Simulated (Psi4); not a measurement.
Single-point calculation of CH₄OSi

System: CH₄OSi.
Method: SVWN5/aug-cc-pVDZ, RKS (Psi4 1.11).

The geometry comes from this level: PBE0-D4/def2-TZVP.

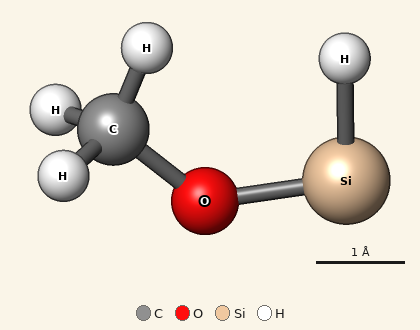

Figure 1. The structure as given in the input (ball-and-stick view, seen at a tilt). Bond lengths as drawn: C–H 1.09 to 1.10 Å, C–O 1.41 Å, H–Si 1.55 Å and O–Si 1.64 Å.

Key numbers:

| quantity | value |
| --- | --- |
| outcome | converged |
| total energy | −403.125384 hartree |
| basis functions | 109 |
| HOMO | −5.53 eV |
| LUMO | −3.04 eV |
| dipole moment | 1.76 D |
| hardware | 1 thread of AMD EPYC 7571, 16 GiB of memory available, shared host |
| wall time | 52 s |
| peak memory | 0.64 GiB |

The input (ch4osi.inp):
```
memory 1.6 GB

molecule {
  C     -0.512400     0.485500    -0.338500
  O     -0.443200    -0.446500     0.717600
  Si     0.796900    -1.387300     1.229900
  H     -1.296400     0.180800    -1.035500
  H      0.443800     0.547500    -0.868700
  H     -0.769300     1.467500     0.065400
  H      1.841700    -0.915600     0.184100
  symmetry c1
  no_reorient
  no_com
}

set {
  basis                aug-cc-pVDZ
  puream               true
  e_convergence        1e-09
  d_convergence        1e-08
  scf_type             pk
  dft_radial_points    99
  dft_spherical_points 590
}

result, w = energy("scf", dft_functional={"name": "SVWN5", "x_functionals": {"LDA_X": {}}, "c_functionals": {"LDA_C_VWN": {}}}, return_wfn=True)
oeprop(w, "DIPOLE", "MULLIKEN_CHARGES", "LOWDIN_CHARGES")
```

Launched with:
```bash
psi4 -i ch4osi.inp -o ch4osi.out -n 1
```

Output:
```
Psi4 1.11 release

   => Loading Basis Set <=

    Name: AUG-CC-PVDZ
    Role: ORBITAL
    Keyword: BASIS

         ---------------------------------------------------------
                                   SCF
                              RKS Reference
                        1 Threads,   1525 MiB Core
         ---------------------------------------------------------

  ==> Geometry <==

    Molecular point group: c1
    Full point group: C1

    Geometry (in Angstrom), charge = 0, multiplicity = 1:

       Center              X                  Y                   Z               Mass
    ------------   -----------------  -----------------  -----------------  -----------------
         C           -0.512400000000     0.485500000000    -0.338500000000    12.000000000000
         O           -0.443200000000    -0.446500000000     0.717600000000    15.994914619570
         SI           0.796900000000    -1.387300000000     1.229900000000    27.976926534650
         H           -1.296400000000     0.180800000000    -1.035500000000     1.007825032230
         H            0.443800000000     0.547500000000    -0.868700000000     1.007825032230
         H           -0.769300000000     1.467500000000     0.065400000000     1.007825032230
         H            1.841700000000    -0.915600000000     0.184100000000     1.007825032230

  Running in c1 symmetry.

  Rotational constants: A =      1.10379  B =      0.12646  C =      0.11594 [cm^-1]
  Rotational constants: A =  33090.74245  B =   3791.19999  C =   3475.72572 [MHz]
  Nuclear repulsion =  101.069904478392957

  Charge       = 0
  Multiplicity = 1
  Electrons    = 32
  Nalpha       = 16
  Nbeta        = 16

  ==> Algorithm <==

  SCF Algorithm Type is PK.
  DIIS enabled.
  MOM disabled.
  Fractional occupation disabled.
  Guess Type is SAD.
  Energy threshold   = 1.00e-09
  Density threshold  = 1.00e-08
  Integral threshold = 1.00e-12

  ==> Primary Basis <==

  Basis Set: AUG-CC-PVDZ
    Blend: AUG-CC-PVDZ
    Number of shells: 49
    Number of basis functions: 109
    Number of Cartesian functions: 115
    Spherical Harmonics?: true
    Max angular momentum: 2

  ==> DFT Potential <==

   => LibXC <=

    Version 7.1.2

   => Composite Functional: SVWN5 <=

    Slater exchange
    Vosko, Wilk & Nusair (VWN5)

    Deriv               =              1
    GGA                 =          FALSE
    Meta                =          FALSE

    Exchange Hybrid     =          FALSE
    MP2 Hybrid          =          FALSE

   => Exchange Functionals <=

    1.0000         XC_LDA_X

   => Correlation Functionals <=

    1.0000     XC_LDA_C_VWN

   => LibXC Density Thresholds  <==

    XC_LDA_C_VWN:  1.00E-15
    XC_LDA_X:  1.00E-15

   => Molecular Quadrature <=

    Radial Scheme          =       TREUTLER
    Pruning Scheme         =           NONE
    Nuclear Scheme         =       TREUTLER

    Blocking Scheme        =         OCTREE
    BS radius alpha        =              1
    Pruning alpha          =              1
    Radial Points          =             99
    Spherical Points       =            590
    Total Points           =         392536
    Total Blocks           =           2829
    Max Points             =            256
    Max Functions          =            109
    Weights Tolerance      =       1.00E-15

  ==> Integral Setup <==

  Using in-core PK algorithm.
   Calculation information:
      Number of atoms:                   7
      Number of AO shells:              49
      Number of primitives:            131
      Number of atomic orbitals:       115
      Number of basis functions:       109

      Integral cutoff                 1.00e-12
      Number of threads:                 1

  Performing in-core PK
  Using 35946020 doubles for integral storage.
  We computed 750870 shell quartets total.
  Whereas there are 750925 unique shell quartets.

  ==> DiskJK: Disk-Based J/K Matrices <==

    J tasked:                  Yes
    K tasked:                   No
    wK tasked:                  No
    Memory [MiB]:             1076
    Schwarz Cutoff:          1E-12

  Cached 20.0% of DFT collocation blocks in 0.060 [GiB].

  Minimum eigenvalue in the overlap matrix is 4.5661496892E-04.
  Reciprocal condition number of the overlap matrix is 4.5025472684E-05.
    Using symmetric orthogonalization.

  ==> Pre-Iterations <==

  SCF Guess: Superposition of Atomic Densities via on-the-fly atomic UHF (no occupation information).

   -------------------------
    Irrep   Nso     Nmo
   -------------------------
     A        109     109
   -------------------------
    Total     109     109
   -------------------------

  ==> Iterations <==

                        Total Energy        Delta E     RMS |[F,P]|

   @RKS iter SAD:  -402.63334149730332   -4.02633e+02   0.00000e+00
   @RKS iter   1:  -402.73055120748677   -9.72097e-02   8.14713e-03 ADIIS/DIIS
   @RKS iter   2:  -399.59652937420350    3.13402e+00   2.25831e-02 ADIIS/DIIS
   @RKS iter   3:  -403.03959256738648   -3.44306e+00   3.70458e-03 ADIIS/DIIS
   @RKS iter   4:  -403.09331435585062   -5.37218e-02   2.62165e-03 ADIIS/DIIS
   @RKS iter   5:  -403.12385485180022   -3.05405e-02   4.18508e-04 ADIIS/DIIS
   @RKS iter   6:  -403.12530883608258   -1.45398e-03   1.15140e-04 ADIIS/DIIS
   @RKS iter   7:  -403.12537984369567   -7.10076e-05   2.43641e-05 DIIS
   @RKS iter   8:  -403.12538334793351   -3.50424e-06   4.75279e-06 DIIS
   @RKS iter   9:  -403.12538358554991   -2.37616e-07   1.30830e-06 DIIS
   @RKS iter  10:  -403.12538359995546   -1.44055e-08   2.73761e-07 DIIS
   @RKS iter  11:  -403.12538360045028   -4.94822e-10   4.88697e-08 DIIS
   @RKS iter  12:  -403.12538360046932   -1.90425e-11   5.08541e-09 DIIS
  Energy and wave function converged.

  ==> Post-Iterations <==

   Electrons on quadrature grid:
      Ntotal   =   32.0000010696 ; deviation = 1.070e-06

    Orbital Energies [Eh]
    ---------------------

    Doubly Occupied:

       1A    -65.156160     2A    -18.648923     3A     -9.833752
       4A     -5.047146     5A     -3.493088     6A     -3.489499
       7A     -3.483221     8A     -0.949842     9A     -0.639973
      10A     -0.493968    11A     -0.424725    12A     -0.422027
      13A     -0.366848    14A     -0.289192    15A     -0.282274
      16A     -0.203380

    Virtual:

      17A     -0.111540    18A     -0.028699    19A     -0.012035
      20A      0.008677    21A      0.020661    22A      0.022110
      23A      0.034168    24A      0.049691    25A      0.053728
      26A      0.067486    27A      0.067894    28A      0.077758
      29A      0.093607    30A      0.096430    31A      0.112179
      32A      0.115580    33A      0.124510    34A      0.144846
      35A      0.154303    36A      0.157622    37A      0.161440
      38A      0.200257    39A      0.206969    40A      0.242884
      41A      0.253835    42A      0.268786    43A      0.270721
      44A      0.278035    45A      0.288174    46A      0.297049
      47A      0.320138    48A      0.322793    49A      0.354600
      50A      0.366983    51A      0.394351    52A      0.398222
      53A      0.404268    54A      0.417058    55A      0.441605
      56A      0.447973    57A      0.482462    58A      0.494988
      59A      0.497874    60A      0.504697    61A      0.530031
      62A      0.536363    63A      0.548552    64A      0.574762
      65A      0.596829    66A      0.606806    67A      0.632221
      68A      0.663961    69A      0.718592    70A      0.749450
      71A      0.768154    72A      0.798161    73A      0.827777
      74A      0.905375    75A      0.922367    76A      0.942000
      77A      1.052518    78A      1.069893    79A      1.166524
      80A      1.181688    81A      1.187798    82A      1.331926
      83A      1.418132    84A      1.421748    85A      1.445810
      86A      1.536793    87A      1.549769    88A      1.634926
      89A      1.663602    90A      1.710401    91A      1.805066
      92A      1.805358    93A      1.855204    94A      1.878315
      95A      1.888576    96A      1.910943    97A      2.059015
      98A      2.119882    99A      2.269368   100A      2.306609
     101A      2.407275   102A      2.488209   103A      2.551769
     104A      2.734396   105A      3.226531   106A      3.256388
     107A      3.339673   108A      3.380186   109A      3.469391

    Final Occupation by Irrep:
              A
    DOCC [    16 ]
    NA   [    16 ]
    NB   [    16 ]

  @RKS Final Energy:  -403.12538360046932

   => Energetics <=

    Nuclear Repulsion Energy =            101.0699044783929565
    One-Electron Energy =                -758.6300940285443630
    Two-Electron Energy =                 288.6755024165114492
    DFT Exchange-Correlation Energy =     -34.2406964668293199
    Empirical Dispersion Energy =           0.0000000000000000
    VV10 Nonlocal Energy =                  0.0000000000000000
    Total Energy =                       -403.1253836004693198

Computation Completed

Properties will be evaluated at   0.000000,   0.000000,   0.000000 [a0]

Properties computed using the SCF density matrix

 Multipole Moments:

 ------------------------------------------------------------------------------------
     Multipole            Electronic (a.u.)      Nuclear  (a.u.)        Total (a.u.)
 ------------------------------------------------------------------------------------

 L = 1.  Multiply by 2.5417464519 to convert [e a0] to [Debye]
 Dipole X            :         -9.0420488            8.9882933           -0.0537554
 Dipole Y            :         35.9900536          -35.5287409            0.4613127
 Dipole Z            :        -36.9353770           36.4220144           -0.5133626
 Magnitude           :                                                    0.6922718

 ------------------------------------------------------------------------------------

	total time  =         50 seconds =       0.83 minutes

Properties will be evaluated at   0.000000,   0.000000,   0.000000 [a0]
OEProp: No title given, name of density matrix used for the following properties is 'SCF density'

 Multipole Moments:

 ------------------------------------------------------------------------------------
     Multipole            Electronic (a.u.)      Nuclear  (a.u.)        Total (a.u.)
 ------------------------------------------------------------------------------------

 L = 1.  Multiply by 2.5417464519 to convert [e a0] to [Debye]
 Dipole X            :         -9.0420488            8.9882933           -0.0537554
 Dipole Y            :         35.9900536          -35.5287409            0.4613127
 Dipole Z            :        -36.9353770           36.4220144           -0.5133626
 Magnitude           :                                                    0.6922718

 ------------------------------------------------------------------------------------
  Mulliken Charges: (a.u.)
   Center  Symbol    Alpha    Beta     Spin     Total
       1     C     2.49806  2.49806  0.00000  1.00389
       2     O     4.25011  4.25011  0.00000 -0.50021
       3    SI     6.93516  6.93516  0.00000  0.12967
       4     H     0.62176  0.62176  0.00000 -0.24353
       5     H     0.66033  0.66033  0.00000 -0.32065
       6     H     0.62148  0.62148  0.00000 -0.24296
       7     H     0.41310  0.41310  0.00000  0.17380

   Total alpha = 16.00000, Total beta = 16.00000, Total charge = -0.00000

  Lowdin Charges: (a.u.)
   Center  Symbol    Alpha    Beta     Spin     Total
       1     C     3.01307  3.01307  0.00000 -0.02615
       2     O     4.16998  4.16998  0.00000 -0.33996
       3    SI     6.66056  6.66056  0.00000  0.67888
       4     H     0.51187  0.51187  0.00000 -0.02374
       5     H     0.52503  0.52503  0.00000 -0.05005
       6     H     0.51184  0.51184  0.00000 -0.02367
       7     H     0.60766  0.60766  0.00000 -0.21531

  Total alpha = 16.00000, Total beta = 16.00000, Total charge = -0.00000

    Psi4 run time: 0:00:49.98
```

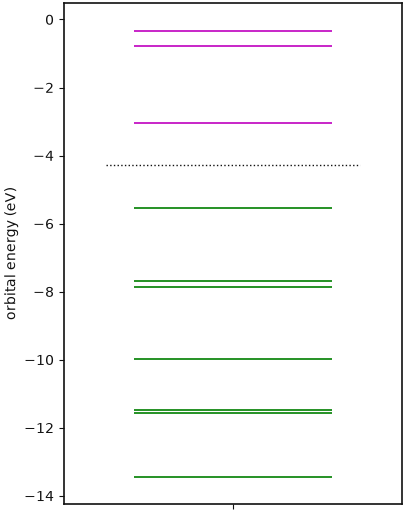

Figure 2. Orbital energies near the frontier; the dotted line parts filled from empty levels, and levels within 0.02 eV of each other stand side by side. Highest filled −5.53 eV, lowest empty −3.04 eV, 2.49 eV apart.
